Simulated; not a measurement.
**GaN (F-43m): how far a G0W0 gap depends on its settings**

How well converged is a G0W0 gap of GaN (zincblende)?

Code: an electronic-structure code. G0W0, plane waves. The values are computed, spin-unpolarised, and not measurements.

1 further run of the same task is left out (it didn't finish).

## Step 1: The system as given

The cell was relaxed beforehand with r2SCAN.

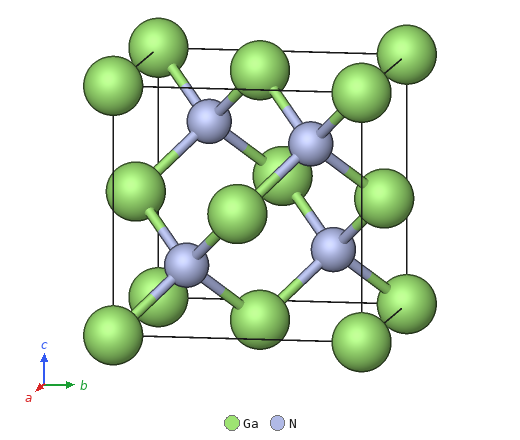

View slightly off an axis; gallium green, nitrogen light blue. The conventional cell is drawn.

Structure file:

```cif
data_structure
_symmetry_space_group_name_H-M 'F-43m'
_symmetry_Int_Tables_number 216
_cell_length_a 4.4979
_cell_length_b 4.4979
_cell_length_c 4.4979
_cell_angle_alpha 90.000
_cell_angle_beta 90.000
_cell_angle_gamma 90.000
_cell_volume 91.00
loop_
_atom_site_label
_atom_site_type_symbol
_atom_site_symmetry_multiplicity
_atom_site_Wyckoff_symbol
_atom_site_fract_x
_atom_site_fract_y
_atom_site_fract_z
_atom_site_occupancy
Ga1 Ga 4 a 0.00000 0.00000 0.00000 1
N1 N 4 d 0.25000 0.25000 0.75000 1
```

## Step 2: From LDA, 60 empty bands, 80 eV, plasmon_pole_fit_frequency 5

File input.yaml:

```yaml
crystal:
  lattice:
    - [0.0, 2.2489525415, 2.2489525415]
    - [2.2489525415, 0.0, 2.2489525415]
    - [2.2489525415, 2.2489525415, 0.0]
  atoms:
    - { symbol: Ga, position: [0.0, 0.0, 0.0] }
    - { symbol: "N", position: [0.25, 0.25, 0.25] }
kpoints:
  mp_grid: { grid: [4, 4, 4] }
hamiltonian:
  xc: lda
scf:
  occupations: { method: fixed }
gw:
  n_empty_bands: 60
  ecut_chi: 80
  qp_bands: [v1, c1]
  qp_kpoints: band_edges
  screening: { model: godby_needs }
  plasmon_pole_fit_frequency: 5
```

Command:

```console
$ dft run input.yaml --threads 4 --pin off --max-ram 3686MiB --backend cpu --events-out ev --progress --plain --runs-dir out
```

What it wrote:

```text
Warning: RAYON_NUM_THREADS=4 ignored (pool sized by the plan → 4); use --threads N
Engine: dft, aarch64-unknown-linux-gnu
Pseudopotentials: kind: paw
Pseudopotential: Ga, paw, valence charge 13, recommended cutoff 420 eV (normal), Ga.paw
Pseudopotential: N, paw, valence charge 5, recommended cutoff 420 eV (normal), N.paw
Functional definition: SPW92
  exchange = slater_x
  correlation = pw_c
Crystal: 2 atoms, lattice volume = 22.749 Å³
Basis set: ecut = 420 eV, 459 PW (Γ)
Bands: 13, of which v1, the nominal top of the filled ones, is band 9 counted from 1 (8 counted from 0)
Symmetry: 24 space group operations
Space group: F-43m (ITA 216), of the structure as read, at distance tolerance 2.8e-5 Å
k-points: 8 of 64 (time reversal used)
Non-local potential: Ga, projectors of the file, l = 0: 2, l = 1: 2, l = 2: 3, l = 3: 1
Non-local potential: N, projectors of the file, l = 0: 2, l = 1: 2, l = 2: 1
PAW form: soft (Blöchl's): semilocal exchange-correlation on the pseudo side does not see the compensation charge
PAW frozen core: Ga, regenerated for the run's functional, and the local potential with it (the file was generated under x = pbe(κ = 0.804, μ = 0.2195149727645171), c = pbe(β = 0.06672455060314922))
PAW frozen core: N, regenerated for the run's functional, and the local potential with it (the file was generated under x = pbe(κ = 0.804, μ = 0.2195149727645171), c = pbe(β = 0.06672455060314922))
PAW one-centre angular grid: Ga, 590 points (default); XC on 64 Gauss nodes
PAW one-centre angular grid: N, 110 points (default); XC on 64 Gauss nodes
Initial density: superposition of atomic densities (neutral atoms: chi_scale 0, normalization atom), corrected by the library's trained network
Initial wavefunctions: pseudopotential atomic-orbital guess
Functional: x = slater, c = lda
SCF iter   1: F=—  HF=-4082.013560 eV  |F-HF|=—  |Δ(HF+E_count)|=         —  Δρ=1.04e-2  dr2=2.16e-2  ethr=1.77e-3  ⟨swp⟩=4.1  Hψ=475  notcnv=0  defer=13
preconditioner: auto → none  [insulator: Δε(μ)=1.665 eV  Ē_g=18.680 eV  n_scr=8 (ndim 8)  ℏωp=33.0 eV  f_vac=0.001  ε∞_Penn≈4.1]
SCF iter   2: F=—  HF=-4082.008069 eV  |F-HF|=—  |Δ(HF+E_count)|=   5.49e-3  Δρ=4.72e-3  dr2=3.31e-3  ethr=1.20e-4  ⟨swp⟩=2.5  Hψ=222  notcnv=0  defer=14
SCF iter   3: F=—  HF=-4082.007011 eV  |F-HF|=—  |Δ(HF+E_count)|=   1.06e-3  Δρ=1.41e-3  dr2=1.93e-4  ethr=1.84e-5  ⟨swp⟩=2.0  Hψ=146  notcnv=0  defer=14
SCF iter   4: F=—  HF=-4082.006938 eV  |F-HF|=—  |Δ(HF+E_count)|=   7.38e-5  Δρ=4.95e-4  dr2=1.76e-5  ethr=1.07e-6  ⟨swp⟩=2.5  Hψ=178  notcnv=0  defer=12
SCF iter   5: F=—  HF=-4082.006925 eV  |F-HF|=—  |Δ(HF+E_count)|=   1.25e-5  Δρ=3.59e-5  dr2=1.46e-7  ethr=9.78e-8  ⟨swp⟩=2.1  Hψ=170  notcnv=0
SCF iter   6: F=-4082.006925 eV  HF=-4082.006925 eV  |F-HF|=2.43e-9  |Δ(HF+E_count)|=   9.66e-9  Δρ=6.41e-6  dr2=4.46e-9  ethr=5.56e-10  ⟨swp⟩=3.8  Hψ=365  notcnv=0
SCF 1 converged in 6 iterations: F = -4082.006925 eV  dr2 = 4.46e-9
NSCF: frozen V_eff on 8 k-points
G₀W₀ screening: q 1/8
G₀W₀ screening: q 2/8 (q-point 5)
G₀W₀ screening: q 3/8 (q-point 6)
G₀W₀ screening: q 4/8 (q-point 2)
G₀W₀ screening: q 5/8 (q-point 4)
G₀W₀ screening: q 6/8 (q-point 8)
G₀W₀ screening: q 7/8 (q-point 3)
G₀W₀ screening: q 8/8 (q-point 7)
G₀W₀ self-energy: k 1/4
G₀W₀ self-energy: k 2/4
G₀W₀ self-energy: k 3/4
G₀W₀ self-energy: k 4/4
NSCF: frozen V_eff on 1 k-points
SCF converged after 6 iterations
Free energy (F): -4082.006925 eV
Harris-Foulkes:  -4082.006925 eV  (|F-HF|=2.43e-9)
Internal energy: -4082.006925 eV  (E = F + TS)
E sigma→0 (E₀):  -4082.006925 eV
Fermi energy:    9.420191 eV
--- Per-component energies (eV) ---
  E_band       = -11.337368
  E_kinetic    = 247.013718
  E_local      = -1949.000695  (includes V_loc(G=0)·N_el)
  E_nonlocal   = 477.576529
  E_hartree    = 894.183865
  E_xc         = -127.711647
  E_vxc        = -134.052115  (∫ρ·V_xc dr)
  E_paw        = -2035.232099  (= ΣΔE_a)
  E_vpaw       = -441.242519  (= ΣTr[D̂ρ^β])
  E_aug_tail   = 0.000110  (compensation charges beyond the density's cutoff)
  E_ewald      = -1590.645230
  E_core_change = 1.808524  (= ΣΔE_core)
  E_smearing   = -0.000000  (= −TS)
  E_closure    = 0.000000  (closes the sum)
  Σ components = -4082.006925   (vs F -4082.006925, Δ=0.00e0)
--- Band table (eV; the first three rows and the last of 8) ---
  k-point 0: bands = ["-6.4533", "-4.2215", "-4.2215", "-4.2215", "-3.9024", "-3.9024", "9.4202", "9.4202", "9.4202", "11.1672", "19.5310", "19.5310", "19.5310"]
  k-point 1: bands = ["-5.9181", "-4.1604", "-4.1604", "-3.8976", "-3.8976", "-3.8207", "5.5222", "8.8864", "8.8864", "13.4423", "18.0368", "20.0000", "20.0000"]
  k-point 2: bands = ["-5.6065", "-4.1345", "-4.1345", "-3.8544", "-3.8544", "-2.4872", "2.2335", "8.4298", "8.4298", "13.9609", "18.0285", "19.6114", "19.6114"]
  k-point 7: bands = ["-5.4552", "-4.0760", "-4.0482", "-3.8921", "-3.8919", "-1.7016", "3.5911", "5.6365", "5.6821", "15.5240", "17.6883", "19.5758", "20.3309"]
--- G₀W₀: ω_p = 5.0000 eV, 64 q-points, 60 empty bands' worth ---
  eigenvalues of the whole cell's RPA ε∞ on this k-mesh (on a slab, of 1 + 4πα/V) = 9.8850, 9.8850, 9.8850; static W/v taken at q = 0 is 0.101163
  GN-PPA: 26172/92151 pairs with Re ω̃² < 0 across q-mesh
  bands read: the sum over 69 bands ends inside a degenerate multiplet in 1 slot, whose members it reads at an even weight; the widest, k=3: bands 69 to 70 (counted from 1) at 1/2 each
  gw.qp_kpoints: band_edges: 4 of 8 stored k-points solved, in 1 pass; an edge of the gap read off the rows below is read off those points alone
    valence top: of the k-points left out ik 5 came nearest to being solved in a further pass, in band 9 (counted from 1, as in the quasiparticle table): it holds the edge there only if its correction is more favourable than any solved in that band by at least 1.053 eV; those differ by 0.141 eV
    conduction bottom: of the k-points left out ik 3 came nearest to being solved in a further pass, in band 10 (counted from 1, as in the quasiparticle table): it holds the edge there only if its correction is more favourable than any solved in that band by at least 2.468 eV; those differ by 0.502 eV
    ik  band        ε_KS         Σx   Σc(E_QP)       V_xc       Z   E_QP_lin       E_QP  E_QP is
     0     9      9.4202   -24.0778     3.5629   -20.4783  0.7428     9.3836     9.3837  root
     0    10     11.1672   -11.2413    -3.9550   -16.0982  0.7712    12.0764    12.0690  root
     1     9      8.8864   -23.4610     3.6429   -19.7547  0.7419     8.8229     8.8230  root
     1    10     13.4423   -10.8128    -4.3729   -16.2671  0.7666    14.5356    14.5237  root
     2     9      8.4298   -22.9765     3.7400   -19.1551  0.7403     8.3484     8.3485  root
     2    10     13.9609   -10.0737    -4.5999   -15.7814  0.7775    15.0815    15.0686  root
     6     9      6.6558   -21.2835     4.0430   -17.0630  0.7334     6.4779     6.4783  root
     6    10     12.6360    -8.7155    -4.0897   -13.4114  0.7876    13.2458    13.2422  root
```

Wall time 2.6 s (4 threads of Arm Neoverse N1, shared host); peak memory 0.32 GiB.

With 60 empty bands and 80 eV for the screening, the 4×4×4 mesh shows 1.75 eV for LDA and 2.69 eV for the quasiparticles (+0.94 eV). The renormalisation factors Z of the two edge bands lie between 0.73 and 0.79.

## Step 3: From PBE, 150 empty bands, 100 eV

input.yaml, as its differences from that of step 2:

```diff
@@ -11,3 +11,3 @@
 hamiltonian:
-  xc: lda
+  xc: pbe
 scf:
@@ -15,7 +15,6 @@
 gw:
-  n_empty_bands: 60
-  ecut_chi: 80
+  n_empty_bands: 150
+  ecut_chi: 100
   qp_bands: [v1, c1]
   qp_kpoints: band_edges
-  screening: { model: godby_needs }
-  plasmon_pole_fit_frequency: 5
+  screening: { model: contour_deformation }
```

Command:

```console
$ dft run input.yaml --threads 4 --pin off --max-ram 3686MiB --backend cpu --events-out ev --progress --plain --runs-dir out
```

What it wrote:

```text
Warning: RAYON_NUM_THREADS=4 ignored (pool sized by the plan → 4); use --threads N
[... 4 set-up lines as earlier in the session ...]
Functional definition: PBE
  parameter kappa = 0.804
  parameter beta = 0.06672455060314922
  exchange = pbe_x(kappa = kappa, mu = beta*pi^2/3)
  correlation = pbe_c(beta = beta)
Crystal: 2 atoms, lattice volume = 22.749 Å³
Basis set: ecut = 420 eV, 459 PW (Γ)
Bands: 13, of which v1, the nominal top of the filled ones, is band 9 counted from 1 (8 counted from 0)
[... 2 set-up lines as earlier in the session ...]
k-points: 8 of 64 (time reversal used)
[... 7 set-up lines as earlier in the session ...]
Functional: x = pbe(κ = 0.804, μ = 0.2195149727645171), c = pbe(β = 0.06672455060314922)
SCF iter   1: F=—  HF=-4167.830037 eV  |F-HF|=—  |Δ(HF+E_count)|=         —  Δρ=2.79e-3  dr2=1.93e-3  ethr=1.77e-3  ⟨swp⟩=4.1  Hψ=475  notcnv=0  defer=13
preconditioner: auto → none  [insulator: Δε(μ)=1.753 eV  Ē_g=18.807 eV  n_scr=8 (ndim 8)  ℏωp=33.0 eV  f_vac=0.001  ε∞_Penn≈4.1]
SCF iter   2: F=—  HF=-4167.829954 eV  |F-HF|=—  |Δ(HF+E_count)|=   8.29e-5  Δρ=1.59e-3  dr2=4.24e-4  ethr=1.07e-5  ⟨swp⟩=2.1  Hψ=223  notcnv=0  defer=14
SCF iter   3: F=—  HF=-4167.829875 eV  |F-HF|=—  |Δ(HF+E_count)|=   7.89e-5  Δρ=4.21e-4  dr2=1.89e-5  ethr=2.36e-6  ⟨swp⟩=2.0  Hψ=139  notcnv=0  defer=14
SCF iter   4: F=—  HF=-4167.829916 eV  |F-HF|=—  |Δ(HF+E_count)|=   4.14e-5  Δρ=1.71e-4  dr2=3.15e-6  ethr=1.05e-7  ⟨swp⟩=2.0  Hψ=179  notcnv=0  defer=11
SCF iter   5: F=—  HF=-4167.829914 eV  |F-HF|=—  |Δ(HF+E_count)|=   1.94e-6  Δρ=3.57e-5  dr2=1.15e-7  ethr=1.75e-8  ⟨swp⟩=2.0  Hψ=176  notcnv=0  defer=11
SCF iter   6: F=-4167.829914 eV  HF=-4167.829914 eV  |F-HF|=4.56e-9  |Δ(HF+E_count)|=   1.19e-8  Δρ=6.03e-6  dr2=4.22e-9  ethr=5.56e-10  ⟨swp⟩=4.0  Hψ=339  notcnv=0
SCF 1 converged in 6 iterations: F = -4167.829914 eV  dr2 = 4.22e-9
NSCF: frozen V_eff on 8 k-points
G₀W₀ screening: q 1/8
G₀W₀ screening: q 2/8 (q-point 5)
G₀W₀ screening: q 3/8 (q-point 6)
G₀W₀ screening: q 4/8 (q-point 2)
G₀W₀ screening: q 5/8 (q-point 4)
G₀W₀ screening: q 6/8 (q-point 8)
G₀W₀ screening: q 7/8 (q-point 3)
G₀W₀ screening: q 8/8 (q-point 7)
G₀W₀ self-energy: k 1/4
G₀W₀ self-energy: k 2/4
G₀W₀ self-energy: k 3/4
G₀W₀ self-energy: k 4/4
NSCF: frozen V_eff on 1 k-points
SCF converged after 6 iterations
Free energy (F): -4167.829914 eV
Harris-Foulkes:  -4167.829914 eV  (|F-HF|=4.56e-9)
Internal energy: -4167.829914 eV  (E = F + TS)
E sigma→0 (E₀):  -4167.829914 eV
Fermi energy:    9.789825 eV
--- Per-component energies (eV) ---
  E_band       = -3.835974
  E_kinetic    = 247.652048
  E_local      = -1945.671355  (includes V_loc(G=0)·N_el)
  E_nonlocal   = 474.393799
  E_hartree    = 895.760680
  E_xc         = -128.863865
  E_vxc        = -134.231831  (∫ρ·V_xc dr)
  E_paw        = -2120.456120  (= ΣΔE_a)
  E_vpaw       = -437.498713  (= ΣTr[D̂ρ^β])
  E_aug_tail   = 0.000128  (compensation charges beyond the density's cutoff)
  E_ewald      = -1590.645230
  E_smearing   = -0.000000  (= −TS)
  E_closure    = 0.000000  (closes the sum)
  Σ components = -4167.829914   (vs F -4167.829914, Δ=0.00e0)
--- Band table (eV; the first three rows and the last of 8) ---
  k-point 0: bands = ["-6.2062", "-3.7512", "-3.7512", "-3.7512", "-3.4300", "-3.4300", "9.7898", "9.7898", "9.7898", "11.5259", "20.0965", "20.0965", "20.0965"]
  k-point 1: bands = ["-5.6640", "-3.6898", "-3.6898", "-3.4252", "-3.4252", "-3.3779", "5.9062", "9.2634", "9.2634", "13.8664", "18.5833", "20.5532", "20.5532"]
  k-point 2: bands = ["-5.3082", "-3.6632", "-3.6632", "-3.3823", "-3.3823", "-2.1504", "2.6892", "8.8113", "8.8113", "14.4406", "18.5301", "20.1426", "20.1426"]
  k-point 7: bands = ["-5.1386", "-3.6032", "-3.5758", "-3.4204", "-3.4196", "-1.4254", "4.0490", "6.0557", "6.1055", "15.9988", "18.2204", "20.0658", "20.9092"]
--- G₀W₀: contour deformation, 7 samples at zero and on the imaginary axis and 2 off it, 64 q-points, 150 empty bands' worth ---
  eigenvalues of the whole cell's RPA ε∞ on this k-mesh (on a slab, of 1 + 4πα/V) = 9.6248, 9.6248, 9.6248; static W/v taken at q = 0 is 0.103899
  bands read: the sum over 159 bands ends inside a degenerate multiplet in 2 slots, whose members it reads at an even weight; the widest, k=0: bands 159 to 161 (counted from 1) at 1/3 each
  gw.qp_kpoints: band_edges: 4 of 8 stored k-points solved, in 1 pass; an edge of the gap read off the rows below is read off those points alone
    valence top: of the k-points left out ik 5 came nearest to being solved in a further pass, in band 9 (counted from 1, as in the quasiparticle table): it holds the edge there only if its correction is more favourable than any solved in that band by at least 1.040 eV; those differ by 0.212 eV
    conduction bottom: of the k-points left out ik 3 came nearest to being solved in a further pass, in band 10 (counted from 1, as in the quasiparticle table): it holds the edge there only if its correction is more favourable than any solved in that band by at least 2.449 eV; those differ by 0.503 eV
    ik  band        ε_KS         Σx   Σc(E_QP)       V_xc       Z   E_QP_lin       E_QP  E_QP is
     0     9      9.7898   -24.1383     3.3217   -20.3010  0.7525     9.2667     9.2743  root
     0    10     11.5259   -11.1239    -4.1634   -15.7178  0.7820    11.9612    11.9565  root
     1     9      9.2634   -23.5237     3.3970   -19.5645  0.7513     8.6918     8.7012  root
     1    10     13.8664   -10.7527    -4.5795   -15.8751  0.7763    14.4176    14.4092  root
     2     9      8.8113   -23.0370     3.4880   -18.9532  0.7495     8.2046     8.2156  root
     2    10     14.4406    -9.9621    -4.8346   -15.2825  0.7871    14.9329    14.9263  root
     6     9      7.0560   -21.3358     3.7960   -16.8127  0.7404     6.3101     6.3290  root
     6    10     13.1077    -8.5906    -4.2191   -12.8491  0.7974    13.1471    13.1471  root
```

Run time: 5.5 s. Hardware: 4 threads of Arm Neoverse N1, shared host; peak memory 0.4 GiB.

With 150 empty bands and 100 eV for the screening, the 4×4×4 mesh shows 1.74 eV for PBE and 2.68 eV for the quasiparticles (+0.94 eV). The renormalisation factors Z of the two edge bands lie between 0.74 and 0.80.

## Step 4: From PBE, 15 empty bands, 60 eV

input.yaml, as its differences from that of step 3:

```diff
@@ -15,4 +15,4 @@
 gw:
-  n_empty_bands: 150
-  ecut_chi: 100
+  n_empty_bands: 15
+  ecut_chi: 60
   qp_bands: [v1, c1]
```

Command:

```console
$ dft run input.yaml --threads 4 --pin off --max-ram 3686MiB --backend cpu --events-out ev --progress --plain --runs-dir out
```

What it wrote:

```text
Warning: RAYON_NUM_THREADS=4 ignored (pool sized by the plan → 4); use --threads N
[... 9 set-up lines as earlier in the session ...]
Crystal: 2 atoms, lattice volume = 22.749 Å³
Basis set: ecut = 420 eV, 459 PW (Γ)
Bands: 13, of which v1, the nominal top of the filled ones, is band 9 counted from 1 (8 counted from 0)
[... 2 set-up lines as earlier in the session ...]
k-points: 8 of 64 (time reversal used)
[... 8 set-up lines as earlier in the session ...]
SCF iter   1: F=—  HF=-4167.830037 eV  |F-HF|=—  |Δ(HF+E_count)|=         —  Δρ=2.79e-3  dr2=1.93e-3  ethr=1.77e-3  ⟨swp⟩=4.1  Hψ=475  notcnv=0  defer=13
preconditioner: auto → none  [insulator: Δε(μ)=1.753 eV  Ē_g=18.807 eV  n_scr=8 (ndim 8)  ℏωp=33.0 eV  f_vac=0.001  ε∞_Penn≈4.1]
SCF iter   2: F=—  HF=-4167.829954 eV  |F-HF|=—  |Δ(HF+E_count)|=   8.29e-5  Δρ=1.59e-3  dr2=4.24e-4  ethr=1.07e-5  ⟨swp⟩=2.1  Hψ=223  notcnv=0  defer=14
SCF iter   3: F=—  HF=-4167.829875 eV  |F-HF|=—  |Δ(HF+E_count)|=   7.89e-5  Δρ=4.21e-4  dr2=1.89e-5  ethr=2.36e-6  ⟨swp⟩=2.0  Hψ=139  notcnv=0  defer=14
SCF iter   4: F=—  HF=-4167.829916 eV  |F-HF|=—  |Δ(HF+E_count)|=   4.14e-5  Δρ=1.71e-4  dr2=3.15e-6  ethr=1.05e-7  ⟨swp⟩=2.0  Hψ=179  notcnv=0  defer=11
SCF iter   5: F=—  HF=-4167.829914 eV  |F-HF|=—  |Δ(HF+E_count)|=   1.94e-6  Δρ=3.57e-5  dr2=1.15e-7  ethr=1.75e-8  ⟨swp⟩=2.0  Hψ=176  notcnv=0  defer=11
SCF iter   6: F=-4167.829914 eV  HF=-4167.829914 eV  |F-HF|=4.56e-9  |Δ(HF+E_count)|=   1.19e-8  Δρ=6.03e-6  dr2=4.22e-9  ethr=5.56e-10  ⟨swp⟩=4.0  Hψ=339  notcnv=0
SCF 1 converged in 6 iterations: F = -4167.829914 eV  dr2 = 4.22e-9
NSCF: frozen V_eff on 8 k-points
G₀W₀ screening: q 1/8
G₀W₀ screening: q 2/8 (q-point 5)
G₀W₀ screening: q 3/8 (q-point 6)
G₀W₀ screening: q 4/8 (q-point 2)
G₀W₀ screening: q 5/8 (q-point 4)
G₀W₀ screening: q 6/8 (q-point 8)
G₀W₀ screening: q 7/8 (q-point 3)
G₀W₀ screening: q 8/8 (q-point 7)
G₀W₀ self-energy: k 1/4
G₀W₀ self-energy: k 2/4
G₀W₀ self-energy: k 3/4
G₀W₀ self-energy: k 4/4
NSCF: frozen V_eff on 1 k-points
SCF converged after 6 iterations
Free energy (F): -4167.829914 eV
Harris-Foulkes:  -4167.829914 eV  (|F-HF|=4.56e-9)
Internal energy: -4167.829914 eV  (E = F + TS)
E sigma→0 (E₀):  -4167.829914 eV
Fermi energy:    9.789825 eV
--- Per-component energies (eV) ---
  E_band       = -3.835974
  E_kinetic    = 247.652048
  E_local      = -1945.671355  (includes V_loc(G=0)·N_el)
  E_nonlocal   = 474.393799
  E_hartree    = 895.760680
  E_xc         = -128.863865
  E_vxc        = -134.231831  (∫ρ·V_xc dr)
  E_paw        = -2120.456120  (= ΣΔE_a)
  E_vpaw       = -437.498713  (= ΣTr[D̂ρ^β])
  E_aug_tail   = 0.000128  (compensation charges beyond the density's cutoff)
  E_ewald      = -1590.645230
  E_smearing   = -0.000000  (= −TS)
  E_closure    = 0.000000  (closes the sum)
  Σ components = -4167.829914   (vs F -4167.829914, Δ=0.00e0)
--- Band table (eV; the first three rows and the last of 8) ---
  k-point 0: bands = ["-6.2062", "-3.7512", "-3.7512", "-3.7512", "-3.4300", "-3.4300", "9.7898", "9.7898", "9.7898", "11.5259", "20.0965", "20.0965", "20.0965"]
  k-point 1: bands = ["-5.6640", "-3.6898", "-3.6898", "-3.4252", "-3.4252", "-3.3779", "5.9062", "9.2634", "9.2634", "13.8664", "18.5833", "20.5532", "20.5532"]
  k-point 2: bands = ["-5.3082", "-3.6632", "-3.6632", "-3.3823", "-3.3823", "-2.1504", "2.6892", "8.8113", "8.8113", "14.4406", "18.5301", "20.1426", "20.1426"]
  k-point 7: bands = ["-5.1386", "-3.6032", "-3.5758", "-3.4204", "-3.4196", "-1.4254", "4.0490", "6.0557", "6.1055", "15.9988", "18.2204", "20.0658", "20.9092"]
--- G₀W₀: contour deformation, 6 samples at zero and on the imaginary axis and 2 off it, 64 q-points, 15 empty bands' worth ---
  eigenvalues of the whole cell's RPA ε∞ on this k-mesh (on a slab, of 1 + 4πα/V) = 9.7523, 9.7523, 9.7523; static W/v taken at q = 0 is 0.102540
  bands read: the sum over 24 bands ends inside a degenerate multiplet in 3 slots, whose members it reads at an even weight; the widest, k=0: bands 24 to 26 (counted from 1) at 1/3 each
  gw.qp_kpoints: band_edges: 4 of 8 stored k-points solved, in 1 pass; an edge of the gap read off the rows below is read off those points alone
    valence top: of the k-points left out ik 5 came nearest to being solved in a further pass, in band 9 (counted from 1, as in the quasiparticle table): it holds the edge there only if its correction is more favourable than any solved in that band by at least 1.040 eV; those differ by 0.261 eV
    conduction bottom: of the k-points left out ik 3 came nearest to being solved in a further pass, in band 10 (counted from 1, as in the quasiparticle table): it holds the edge there only if its correction is more favourable than any solved in that band by at least 2.379 eV; those differ by 0.673 eV
    ik  band        ε_KS         Σx   Σc(E_QP)       V_xc       Z   E_QP_lin       E_QP  E_QP is
     0     9      9.7898   -24.1383     3.8772   -20.3010  0.7561     9.8297     9.8298  root
     0    10     11.5259   -11.1239    -3.6674   -15.7178  0.7862    12.4835    12.4524  root
     1     9      9.2634   -23.5237     3.9462   -19.5645  0.7543     9.2503     9.2503  root
     1    10     13.8664   -10.7527    -3.9840   -15.8751  0.7794    15.0634    15.0047  root
     2     9      8.8113   -23.0370     4.0345   -18.9532  0.7521     8.7619     8.7620  root
     2    10     14.4406    -9.9621    -4.1927   -15.2825  0.7898    15.6257    15.5682  root
     6     9      7.0560   -21.3358     4.3023   -16.8127  0.7414     6.8338     6.8352  root
     6    10     13.1077    -8.5906    -3.7927   -12.8491  0.7977    13.5796    13.5735  root
```

Wall time 1.5 s (4 threads of Arm Neoverse N1, shared host); peak memory 0.28 GiB.

On its 4×4×4 mesh the gap goes from 1.74 eV (PBE) to 2.62 eV, a shift of +0.88 eV, with 15 empty bands and a screening cutoff of 60 eV. The renormalisation factors Z of the two edge bands lie between 0.74 and 0.80.

## Step 5: All runs side by side

| start | potentials | frequencies | empty bands | cutoff (eV) | mesh | Kohn-Sham gap (eV) | G0W0 gap (eV) |
| --- | --- | --- | --- | --- | --- | --- | --- |
| LDA | PAW | pole at 5 eV | 60 | 80 | 4×4×4 | 1.75 | 2.69 |
| PBE | PAW | full | 150 | 100 | 4×4×4 | 1.74 | 2.68 |
| PBE | PAW | full | 15 | 60 | 4×4×4 | 1.74 | 2.62 |

Gaps are those on each run's own mesh.

**Reading.** Over the runs in the table the G0W0 gap on the mesh spans 2.62 to 2.69 eV, and the shift from the starting levels +0.89 to +0.95 eV; where more than one setting differs between two runs, no single one explains their difference. G0W0 values are finite-basis, finite-mesh values.
